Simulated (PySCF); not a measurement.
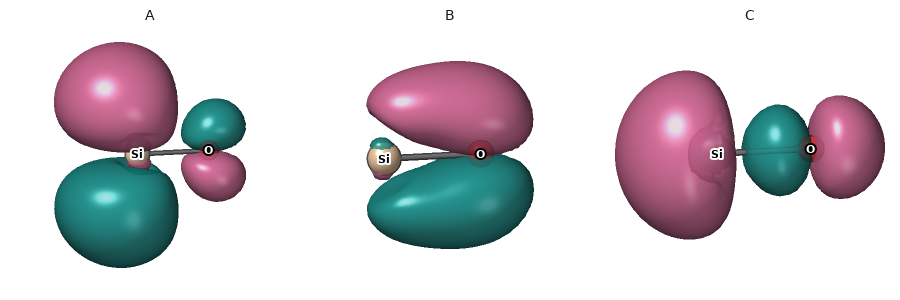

Figure 1: SiO. Three frontier orbitals, each drawn at the value that holds 80 % of its norm (teal and pink are the two phases), in no order; of a degenerate pair one member is drawn.

Theory: PBE0/aug-cc-pVDZ(-PP), non-relativistic Hamiltonian with scalar-relativistic core potentials where named, at a bond length of 1.523 Å in PySCF 2.14.0.

**Label each orbital by symmetry, say whether it is occupied, and order them by energy.**

Orbital B: π, occupied, −9.48 eV; mainly on O (80 %).
Orbital C: σ, occupied, −8.88 eV; shared between the atoms (Si 60 %, O 40 %).
Orbital A: π, empty, −2.09 eV; mainly on Si (90 %).
